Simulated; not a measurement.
## Nudged elastic band, with input and output: C4H10OSi (part 2 of 2)

Continued. System: C4H10OSi, SMILES C=CC(C)(O)[SiH3]. Method: RKS PBE0/cc-pVDZ. It belongs to a series of runs on one base structure; here: band between the two ends.

Geometry of the input (Å):
```
C  0.1051  -2.1103  -0.6935
C  -0.6605  -1.0225  -0.5774
C  -0.2116  0.3661  -0.2353
C  1.2363  0.6562  -0.6056
O  -1.1037  1.2422  -0.9382
Si -0.5404  0.6173  1.6538
H  -0.3396  -3.0838  -0.9091
H  1.1908  -2.0793  -0.5720
H  -1.7456  -1.1053  -0.7074
H  1.9373  -0.0061  -0.0760
H  1.5062  1.6925  -0.3444
H  1.3768  0.5238  -1.6903
H  -0.8701  2.1469  -0.6923
H  -0.3958  2.0877  1.9452
H  0.4316  -0.1474  2.5034
H  -1.9398  0.1993  1.9833
```

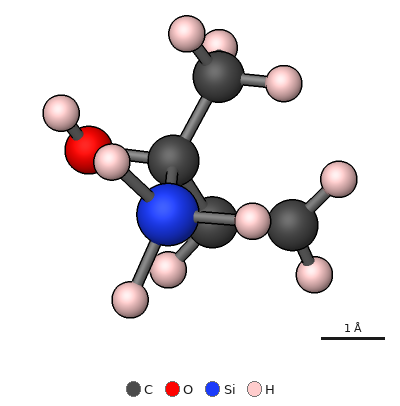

**Figure 1.** The starting structure (ball-and-stick view, seen at a tilt).

```
Total energy: -14224.05061870 eV, -522.7242188294 hartree
Atom 0 at     0.120515    -2.089310    -0.728510 Å, force    -0.002121    -0.007467     0.006144 eV/Å
Atom 1 at    -0.667172    -1.026622    -0.547474 Å, force     0.010600     0.010525    -0.002963 eV/Å
Atom 2 at    -0.246211     0.364141    -0.171061 Å, force    -0.039951     0.015837    -0.007743 eV/Å
Atom 3 at     1.182539     0.699882    -0.564284 Å, force     0.027376    -0.000917     0.002029 eV/Å
Atom 4 at    -1.183149     1.276173    -0.779466 Å, force     0.026823    -0.004160     0.007571 eV/Å
Atom 5 at    -0.531265     0.615829     1.723062 Å, force     0.003977    -0.011197     0.000045 eV/Å
Atom 6 at    -0.304761    -3.065886    -0.969251 Å, force    -0.003099     0.000138     0.000216 eV/Å
Atom 7 at     1.208741    -2.036381    -0.639505 Å, force    -0.001077     0.004762     0.002201 eV/Å
Atom 8 at    -1.753168    -1.133154    -0.648051 Å, force    -0.000958    -0.008317    -0.004127 eV/Å
Atom 9 at     1.909666     0.046278    -0.060314 Å, force    -0.005031     0.001488    -0.001541 eV/Å
Atom 10 at     1.431197     1.737438    -0.288123 Å, force    -0.004056     0.000965    -0.001295 eV/Å
Atom 11 at     1.317832     0.577880    -1.653093 Å, force    -0.003433     0.000144    -0.002141 eV/Å
Atom 12 at    -0.671205     1.923911    -1.277999 Å, force    -0.009542    -0.003012    -0.000061 eV/Å
Atom 13 at    -0.242094     2.049831     2.060077 Å, force     0.003755     0.000800    -0.002153 eV/Å
Atom 14 at     0.365322    -0.271655     2.538718 Å, force    -0.001262     0.001603     0.001643 eV/Å
Atom 15 at    -1.959787     0.308945     2.049575 Å, force    -0.002001    -0.001193     0.002173 eV/Å
Dipole moment:     0.322856     0.066042    -0.172553 e Å
this run last wrote the band of iteration 9 to [file]
```

The last band as extended XYZ (Å, eV, eV/Å):
```
16
Properties=species:S:1:pos:R:3:forces:R:3 image=0 energy=-14224.11050
C     0.1051   -2.1103   -0.6935   -0.0071   0.0028   0.0120
C    -0.6605   -1.0225   -0.5774    0.0006  -0.0028  -0.0033
C    -0.2116    0.3661   -0.2353    0.0000  -0.0090   0.0016
C     1.2363    0.6562   -0.6056    0.0030   0.0028   0.0005
O    -1.1037    1.2422   -0.9382   -0.0047   0.0093   0.0024
Si   -0.5404    0.6173    1.6538   -0.0004   0.0051  -0.0059
H    -0.3396   -3.0838   -0.9091    0.0025   0.0007  -0.0013
H     1.1908   -2.0793   -0.5720    0.0012  -0.0001  -0.0065
H    -1.7456   -1.1053   -0.7074    0.0037   0.0000  -0.0039
H     1.9373   -0.0061   -0.0760   -0.0005   0.0005  -0.0010
H     1.5062    1.6925   -0.3444    0.0016  -0.0001  -0.0006
H     1.3768    0.5238   -1.6903   -0.0012  -0.0002   0.0019
H    -0.8701    2.1469   -0.6923    0.0020  -0.0090  -0.0019
H    -0.3958    2.0877    1.9452   -0.0008  -0.0012   0.0043
H     0.4316   -0.1474    2.5034   -0.0016   0.0002  -0.0005
H    -1.9398    0.1993    1.9833    0.0016   0.0010   0.0023
16
Properties=species:S:1:pos:R:3:forces:R:3 image=1 energy=-14224.10840
C     0.1185   -2.1066   -0.7134   -0.0038  -0.0014   0.0072
C    -0.6607   -1.0333   -0.5611    0.0042  -0.0013  -0.0067
C    -0.2203    0.3594   -0.2257    0.0079   0.0024  -0.0101
C     1.2254    0.6583   -0.5963   -0.0051  -0.0021  -0.0015
O    -1.1153    1.2261   -0.9374   -0.0059   0.0011   0.0042
Si   -0.5456    0.6244    1.6632    0.0080  -0.0054  -0.0199
H    -0.3156   -3.0861   -0.9235   -0.0018   0.0004   0.0015
H     1.2071   -2.0566   -0.6319   -0.0010  -0.0033   0.0024
H    -1.7478   -1.1331   -0.6572    0.0007   0.0023  -0.0037
H     1.9323    0.0093   -0.0585    0.0039  -0.0032   0.0001
H     1.4830    1.7000   -0.3442    0.0081  -0.0012  -0.0022
H     1.3687    0.5174   -1.6795    0.0069  -0.0043  -0.0012
H    -0.8441    2.1336   -0.7487   -0.0095   0.0079   0.0200
H    -0.3289    2.0837    1.9631   -0.0139   0.0023   0.0003
H     0.3854   -0.1906    2.5124   -0.0031   0.0080   0.0034
H    -1.9651    0.2714    1.9831    0.0044  -0.0023   0.0060
16
Properties=species:S:1:pos:R:3:forces:R:3 image=2 energy=-14224.09797
C     0.1221   -2.1039   -0.7151   -0.0018  -0.0087   0.0040
C    -0.6636   -1.0373   -0.5525    0.0070   0.0025  -0.0017
C    -0.2322    0.3577   -0.2144    0.0059   0.0019  -0.0229
C     1.2087    0.6696   -0.5899   -0.0053  -0.0047  -0.0010
O    -1.1361    1.2175   -0.9252    0.0059  -0.0054  -0.0056
Si   -0.5442    0.6228    1.6789    0.0058  -0.0054  -0.0306
H    -0.3054   -3.0849   -0.9320   -0.0035  -0.0002   0.0061
H     1.2108   -2.0471   -0.6384   -0.0009  -0.0016   0.0067
H    -1.7504   -1.1434   -0.6461    0.0002  -0.0027  -0.0018
H     1.9232    0.0234   -0.0594    0.0070  -0.0071   0.0006
H     1.4590    1.7116   -0.3295    0.0128  -0.0044  -0.0089
H     1.3485    0.5370   -1.6747    0.0136  -0.0107  -0.0054
H    -0.7763    2.1118   -0.8742   -0.0306   0.0328   0.0667
H    -0.2899    2.0710    1.9983   -0.0136   0.0040  -0.0087
H     0.3715   -0.2259    2.5131   -0.0051   0.0144   0.0029
H    -1.9688    0.2974    2.0054    0.0026  -0.0047  -0.0005
16
Properties=species:S:1:pos:R:3:forces:R:3 image=3 energy=-14224.07892
C     0.1225   -2.1007   -0.7176   -0.0034  -0.0054   0.0021
C    -0.6659   -1.0374   -0.5470    0.0082   0.0015   0.0021
C    -0.2409    0.3580   -0.1999    0.0068   0.0001  -0.0218
C     1.1950    0.6807   -0.5832   -0.0085  -0.0080  -0.0021
O    -1.1591    1.2215   -0.8917    0.0127  -0.0092  -0.0298
Si   -0.5397    0.6207    1.6958    0.0002  -0.0029  -0.0291
H    -0.3028   -3.0800   -0.9460   -0.0009  -0.0045   0.0106
H     1.2110   -2.0425   -0.6382    0.0008  -0.0024   0.0069
H    -1.7521   -1.1455   -0.6436    0.0000  -0.0068  -0.0009
H     1.9152    0.0338   -0.0614    0.0063  -0.0068   0.0003
H     1.4431    1.7215   -0.3148    0.0086  -0.0052  -0.0116
H     1.3323    0.5540   -1.6694    0.0111  -0.0120  -0.0082
H    -0.7160    2.0701   -1.0113   -0.0300   0.0493   0.0934
H    -0.2684    2.0623    2.0262   -0.0068   0.0044  -0.0123
H     0.3689   -0.2460    2.5205   -0.0065   0.0158   0.0021
H    -1.9660    0.3070    2.0260    0.0015  -0.0078  -0.0020
16
Properties=species:S:1:pos:R:3:forces:R:3 image=4 energy=-14224.05899
C     0.1221   -2.0959   -0.7225   -0.0013  -0.0024   0.0038
C    -0.6666   -1.0339   -0.5456   -0.0011   0.0072   0.0077
C    -0.2460    0.3601   -0.1850    0.0087   0.0009  -0.0180
C     1.1861    0.6911   -0.5748   -0.0151  -0.0054  -0.0022
O    -1.1775    1.2411   -0.8408    0.0105  -0.0145  -0.0222
Si   -0.5339    0.6178    1.7109   -0.0143   0.0000  -0.0172
H    -0.3030   -3.0734   -0.9585    0.0012  -0.0091   0.0062
H     1.2103   -2.0385   -0.6389    0.0057  -0.0049   0.0049
H    -1.7526   -1.1422   -0.6443   -0.0005  -0.0092  -0.0026
H     1.9100    0.0412   -0.0619    0.0037  -0.0034  -0.0010
H     1.4338    1.7302   -0.3010    0.0034  -0.0034  -0.0092
H     1.3217    0.5676   -1.6623    0.0075  -0.0082  -0.0086
H    -0.6789    2.0068   -1.1488   -0.0097   0.0475   0.0681
H    -0.2537    2.0552    2.0465    0.0055   0.0031  -0.0101
H     0.3672   -0.2615    2.5310   -0.0035   0.0127  -0.0002
H    -1.9619    0.3114    2.0404   -0.0006  -0.0109   0.0006
16
Properties=species:S:1:pos:R:3:forces:R:3 image=5 energy=-14224.05059
C     0.1205   -2.0893   -0.7285   -0.0021  -0.0075   0.0061
C    -0.6672   -1.0266   -0.5475    0.0106   0.0105  -0.0030
C    -0.2462    0.3641   -0.1711   -0.0400   0.0158  -0.0077
C     1.1825    0.6999   -0.5643    0.0274  -0.0009   0.0020
O    -1.1831    1.2762   -0.7795    0.0268  -0.0042   0.0076
Si   -0.5313    0.6158    1.7231    0.0040  -0.0112   0.0000
H    -0.3048   -3.0659   -0.9693   -0.0031   0.0001   0.0002
H     1.2087   -2.0364   -0.6395   -0.0011   0.0048   0.0022
H    -1.7532   -1.1332   -0.6481   -0.0010  -0.0083  -0.0041
H     1.9097    0.0463   -0.0603   -0.0050   0.0015  -0.0015
H     1.4312    1.7374   -0.2881   -0.0041   0.0010  -0.0013
H     1.3178    0.5779   -1.6531   -0.0034   0.0001  -0.0021
H    -0.6712    1.9239   -1.2780   -0.0095  -0.0030  -0.0001
H    -0.2421    2.0498    2.0601    0.0038   0.0008  -0.0022
H     0.3653   -0.2717    2.5387   -0.0013   0.0016   0.0016
H    -1.9598    0.3089    2.0496   -0.0020  -0.0012   0.0022
16
Properties=species:S:1:pos:R:3:forces:R:3 image=6 energy=-14224.06739
C     0.1149   -2.0773   -0.7335   -0.0028   0.0006  -0.0079
C    -0.6688   -1.0114   -0.5503   -0.0046   0.0207   0.0042
C    -0.2439    0.3753   -0.1574   -0.0147   0.0153  -0.0017
C     1.1870    0.7093   -0.5488    0.0053   0.0046   0.0175
O    -1.1679    1.3259   -0.7170    0.0309   0.0298   0.0371
Si   -0.5247    0.6132    1.7371    0.0028  -0.0036  -0.0026
H    -0.3136   -3.0519   -0.9770   -0.0018   0.0062  -0.0059
H     1.2031   -2.0288   -0.6421    0.0001   0.0023   0.0034
H    -1.7553   -1.1159   -0.6501   -0.0013   0.0036  -0.0053
H     1.9139    0.0479   -0.0553    0.0029   0.0024   0.0020
H     1.4352    1.7452   -0.2708    0.0011   0.0042   0.0079
H     1.3184    0.5915   -1.6397    0.0027   0.0073   0.0060
H    -0.7103    1.7887   -1.4298   -0.0324  -0.0712  -0.0810
H    -0.2239    2.0416    2.0825    0.0144  -0.0059   0.0112
H     0.3688   -0.2921    2.5346   -0.0064  -0.0076   0.0054
H    -1.9559    0.3159    2.0617    0.0037  -0.0087   0.0096
16
Properties=species:S:1:pos:R:3:forces:R:3 image=7 energy=-14224.10195
C     0.1055   -2.0607   -0.7397   -0.0073   0.0087  -0.0068
C    -0.6719   -0.9907   -0.5489    0.0012   0.0215   0.0051
C    -0.2364    0.3914   -0.1478   -0.0058   0.0195  -0.0021
C     1.1997    0.7156   -0.5328    0.0025  -0.0006   0.0270
O    -1.1366    1.3690   -0.6880    0.0358   0.0204   0.0269
Si   -0.5195    0.6138    1.7479    0.0177   0.0042  -0.0101
H    -0.3278   -3.0323   -0.9875   -0.0083   0.0107  -0.0078
H     1.1940   -2.0197   -0.6468   -0.0023   0.0085  -0.0030
H    -1.7593   -1.0899   -0.6457   -0.0040   0.0097  -0.0042
H     1.9233    0.0477   -0.0435    0.0079   0.0014   0.0089
H     1.4478    1.7507   -0.2553    0.0077   0.0060   0.0111
H     1.3310    0.6013   -1.6244    0.0090   0.0068   0.0082
H    -0.7890    1.6350   -1.5496   -0.0574  -0.0910  -0.0868
H    -0.2074    2.0351    2.1090    0.0072  -0.0043   0.0202
H     0.3748   -0.3073    2.5243   -0.0098  -0.0121   0.0027
H    -1.9510    0.3184    2.0731    0.0060  -0.0096   0.0109
16
Properties=species:S:1:pos:R:3:forces:R:3 image=8 energy=-14224.13150
C     0.0934   -2.0409   -0.7496   -0.0034  -0.0011  -0.0064
C    -0.6746   -0.9671   -0.5427    0.0003   0.0211   0.0057
C    -0.2247    0.4107   -0.1429   -0.0098   0.0017  -0.0019
C     1.2191    0.7184   -0.5158    0.0082  -0.0014   0.0194
O    -1.1037    1.3984   -0.6906    0.0236   0.0068  -0.0030
Si   -0.5144    0.6186    1.7535    0.0255   0.0127  -0.0159
H    -0.3487   -3.0074   -1.0019   -0.0075   0.0116  -0.0039
H     1.1827   -2.0077   -0.6637   -0.0042   0.0091  -0.0114
H    -1.7639   -1.0584   -0.6297   -0.0012   0.0066  -0.0001
H     1.9337    0.0463   -0.0184    0.0048   0.0014   0.0116
H     1.4695    1.7534   -0.2417    0.0082   0.0029   0.0071
H     1.3593    0.6021   -1.6059    0.0107   0.0011   0.0078
H    -0.8927    1.4764   -1.6317   -0.0494  -0.0578  -0.0380
H    -0.1992    2.0335    2.1363   -0.0040  -0.0012   0.0198
H     0.3852   -0.3145    2.5081   -0.0097  -0.0071   0.0038
H    -1.9439    0.3153    2.0808    0.0078  -0.0065   0.0054
16
Properties=species:S:1:pos:R:3:forces:R:3 image=9 energy=-14224.14482
C     0.0812   -2.0206   -0.7812    0.0012  -0.0072  -0.0033
C    -0.6765   -0.9499   -0.5273   -0.0025   0.0145   0.0024
C    -0.2108    0.4243   -0.1380   -0.0110  -0.0090  -0.0003
C     1.2419    0.7117   -0.4948    0.0064  -0.0035   0.0108
O    -1.0747    1.4112   -0.7089    0.0088  -0.0037  -0.0118
Si   -0.5120    0.6346    1.7564    0.0229   0.0105  -0.0182
H    -0.3727   -2.9821   -1.0311   -0.0019   0.0039  -0.0013
H     1.1729   -1.9882   -0.7377   -0.0018   0.0051  -0.0127
H    -1.7688   -1.0394   -0.5744    0.0004  -0.0034   0.0016
H     1.9413    0.0427    0.0287    0.0006   0.0019   0.0052
H     1.4955    1.7492   -0.2336    0.0011   0.0003   0.0009
H     1.4017    0.5787   -1.5796    0.0032  -0.0026   0.0029
H    -0.9898    1.3368   -1.6706   -0.0160  -0.0079  -0.0002
H    -0.2107    2.0499    2.1493   -0.0080  -0.0004   0.0117
H     0.3963   -0.2945    2.5053   -0.0082   0.0014   0.0102
H    -1.9379    0.3130    2.0820    0.0049  -0.0001   0.0021
16
Properties=species:S:1:pos:R:3:forces:R:3 image=10 energy=-14224.14729
C     0.0767   -2.0079   -0.8379    0.0059  -0.0019   0.0008
C    -0.6761   -0.9557   -0.5042    0.0005  -0.0079  -0.0001
C    -0.2022    0.4173   -0.1248   -0.0030   0.0090  -0.0031
C     1.2545    0.6931   -0.4746   -0.0004   0.0059   0.0041
O    -1.0597    1.4007   -0.7142   -0.0003  -0.0030   0.0042
Si   -0.5140    0.6625    1.7636    0.0030  -0.0042  -0.0008
H    -0.3804   -2.9694   -1.0822   -0.0008   0.0037  -0.0015
H     1.1681   -1.9587   -0.8716   -0.0060   0.0010   0.0016
H    -1.7679   -1.0613   -0.4845   -0.0010   0.0005   0.0024
H     1.9461    0.0356    0.0736    0.0013  -0.0022   0.0002
H     1.5057    1.7361   -0.2341    0.0005  -0.0011   0.0001
H     1.4275    0.5379   -1.5541    0.0005  -0.0030  -0.0035
H    -1.0246    1.2657   -1.6722    0.0010   0.0020  -0.0058
H    -0.2181    2.0847    2.1343   -0.0010   0.0000   0.0004
H     0.3841   -0.2510    2.5437   -0.0015   0.0015   0.0008
H    -1.9427    0.3476    2.0837    0.0012  -0.0003   0.0002
```

Summary:

- outcome: converged
- highest image above the start: 0.060 eV
- highest image above the end: 0.097 eV
- wall time: 9.2 min (CPU time 18 min)
- peak memory: 0.44 GiB

Whether the highest image is a saddle point, and of what order, was not checked.

Hardware used: 2 threads of Intel Xeon Platinum 8259CL (Skylake/Cascade Lake). The host was shared with other jobs. The program was a development build.
